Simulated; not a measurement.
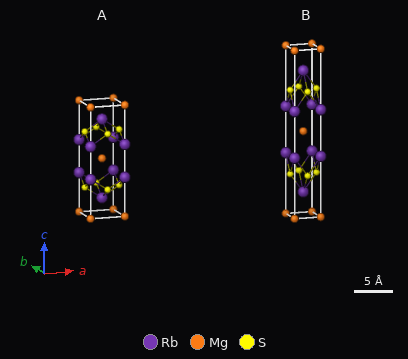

Two geometries of a crystal of Rb2MgS2 (built on the Bi2SeO2-139 type type), drawn at one scale. One is the start of a relaxation, the other its converged end. The picture is a ball-and-stick view of the conventional cell (2 times the calculation's cell), seen slightly off an axis. Lengths and directions refer to the drawn axes.

All numbers below come from an electronic-structure code, DFT, PBEsol, plane waves, PAW. (plane-wave cutoff 420 eV; k-point mesh 6 × 6 × 6; occupations fermi dirac; smearing width 0.03 eV; no spin polarisation; cell and atoms relaxed; force threshold 0.01 eV/Å; at most 120 steps)

Q: Which geometry has the lower energy?

A: Structure B is the relaxed one. The largest moves relative to the cell, 0.20 Å, are those of Rb atoms. Mg and S stay in place. The volume changes by −12.1 %, with a = b 4.886 → 3.730 Å (−23.7 %), c 15.380 → 23.200 Å (+50.8 %). Among the contacts that change: S–S 3.455 → 2.637 Å, Rb–S 2.909 → 3.183 Å. Bond angles that change, for instance: S–Rb–S 114.2° → 71.7°, Rb–S–Rb 114.2° → 71.7°, Rb–S–Rb 107.2° → 131.0°. The space group stays I4/mmm (No. 139). Over 19 accepted moves (22 points after the start) the energy falls by 314 meV per atom. The largest force component goes from 1.3 to 0.0014 eV/Å. The pressure goes from 2.46 to 0.01 GPa. The line search rejected the trial step at point 14 of the run. At 2 points the geometry stayed and the basis and grid were re-selected for the new cell (energy shift of 24.9 meV per atom at most each time). The run took 2.4 min on 2 threads of Intel(R) Xeon(R) Processor @ 2.50GHz (Skylake/Cascade Lake), on a shared host, peak memory 0.53 GiB.
